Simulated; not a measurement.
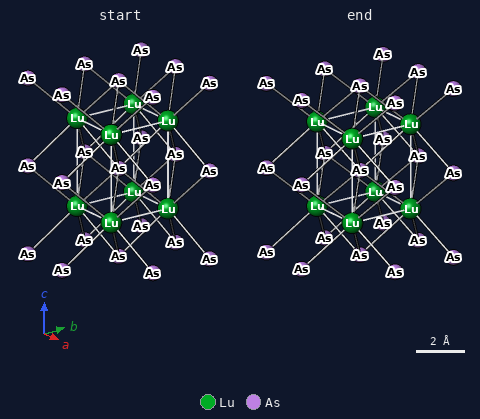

The structure of a crystal of LuAs (built on the WC type) before (left) and after (right) a relaxation, at one scale.

Style: ball-and-stick. Shown: the cell of the calculation, slightly off an axis.

Method: DFT PBE, scalar-relativistic, plane waves, PAW.

The input:
```yaml
crystal:
  lattice:
    - [3.8243512521, 0.0, 0.0]
    - [-1.9121756261, 3.3119853373, 0.0]
    - [0.0, 0.0, 3.7323773479]
  atoms:
    - { symbol: Lu, position: [0.0, 0.0, 0.0] }
    - { symbol: As, position: [0.6666666667, 0.3333333333, 0.5] }
basis:
  ecutwfc: 420
  ecutrho_ratio: 4
kpoints:
  mp_grid: { grid: [10, 10, 10] }
hamiltonian:
  xc: pbe
scf:
  occupations: { method: gaussian, width: 0.05 }
output:
  forces: true
  stress: true
  eigenvalues: true
relax:
  f_tol: 0.01
  max_steps: 60
  cell: { stress_tol: 0.04 }
```

Launched with:
```bash
dft run input.yaml --threads 2 --pin off --max-ram 2662MiB --backend cpu --events-out ev --progress --plain --runs-dir out
```

Q: Summarise the run.

A: Over 4 accepted moves (5 points after the start) the energy falls by 34.5 meV per atom. All forces vanish by symmetry, so only the cell relaxes. Pressure: 0.52 GPa at the start and 0.00 GPa at the end. The SCF was repeated once at an unchanged geometry on a basis and grid sized afresh for the cell, which shifted the energy by 0.2 meV per atom at most. No atom moves by more than 0.005 Å relative to the cell. The drawn cell changes as follows: a = b 3.824 → 3.936 Å (+2.9 %), c 3.732 → 3.585 Å (−3.9 %); the volume changes by +1.7 %. Near-neighbour distances that change, for instance: Lu1–Lu1 3.732 → 3.585 Å. Among the angles between lasting bonds that change: As2–Lu1–As2 80.4° → 76.5°, Lu1–As2–Lu1 80.4° → 76.5°, Lu1–As2–Lu1 82.8° → 85.7°. The space group stays P-6m2 (No. 187). The run took 36 s on 2 threads of Arm Neoverse V2, with other jobs on the host, peak memory 0.42 GiB.
